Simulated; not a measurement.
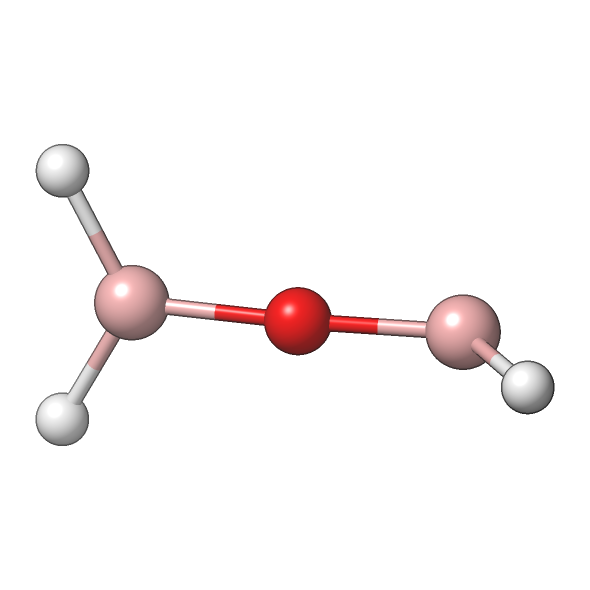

Ball-and-stick drawing of a structure. Every bond is drawn as one stick, whatever its order. Colours: boron pink, oxygen red, hydrogen white.

The species is neutral and a spin doublet. The computed structure is the end point of a PBE0-D4/def2-TZVP optimisation. No frequency run is at hand to confirm it as a minimum.

Question: Count the atoms of each element.

Answer: B₂H₃O, 6 atoms: 2 boron, 3 hydrogen and 1 oxygen.

Question: Give the symmetry (Schoenflies symbol).

Answer: Cs.

The PBE0-D4/def2-TZVP run behind this (6 atoms in its input) took 19 s of wall time on 2 threads of Intel Xeon. The host was shared with other jobs. The program was a development build.
